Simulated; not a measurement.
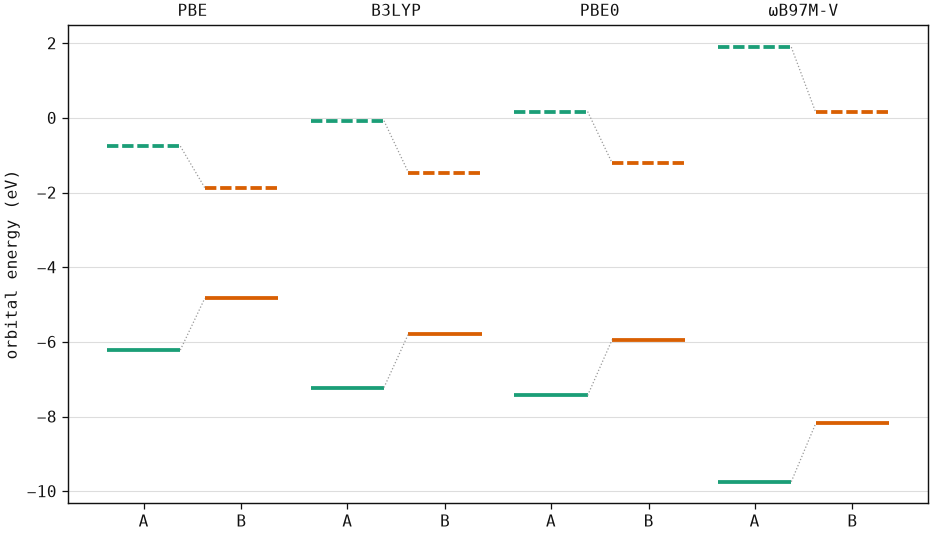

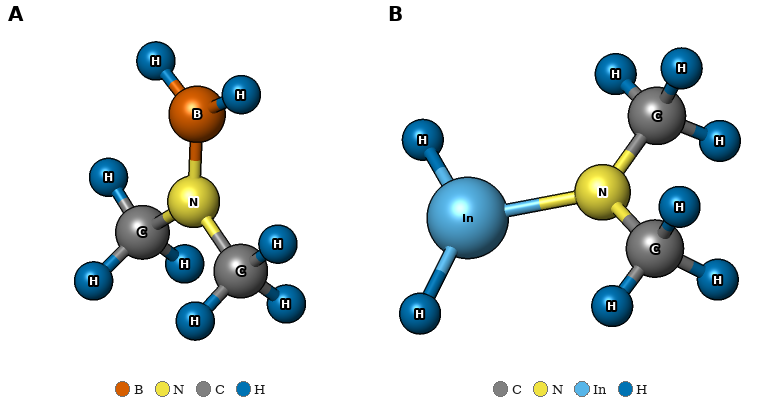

One change: A, C₂H₈BN (SMILES BN(C)C), becomes B, C₂H₈InN (SMILES C[N](C)[InH2]). BH₂ on N is replaced by InH₂. HOMO (solid) and LUMO (dashed) computed in def2-TZVPP at PBE0-D4/def2-TZVP geometries, both minima by their frequencies, gas phase. Empty levels above zero depend strongly on the basis.

**What does the change do to HOMO and LUMO?**

PBE: the HOMO rises by 1.38 eV, the LUMO falls by 1.11 eV, and the separation goes from 5.46 to 2.96 eV. B3LYP: the HOMO rises by 1.44 eV, the LUMO falls by 1.39 eV, and the separation goes from 7.15 to 4.32 eV. PBE0: the HOMO rises by 1.49 eV, the LUMO falls by 1.37 eV, and the separation goes from 7.60 to 4.74 eV. ωB97M-V: the HOMO rises by 1.56 eV, the LUMO falls by 1.75 eV, and the separation goes from 11.64 to 8.33 eV.

**Do the functionals agree on the effect?**

They agree on the direction for both levels; the HOMO shift lies between 1.38 and 1.56 eV and the LUMO shift between −1.75 and −1.11 eV, while the separations themselves differ by up to 6.2 eV between functionals.

Caveats: core potentials past krypton; spin-orbit coupling is left out, and with In it can shift these values.
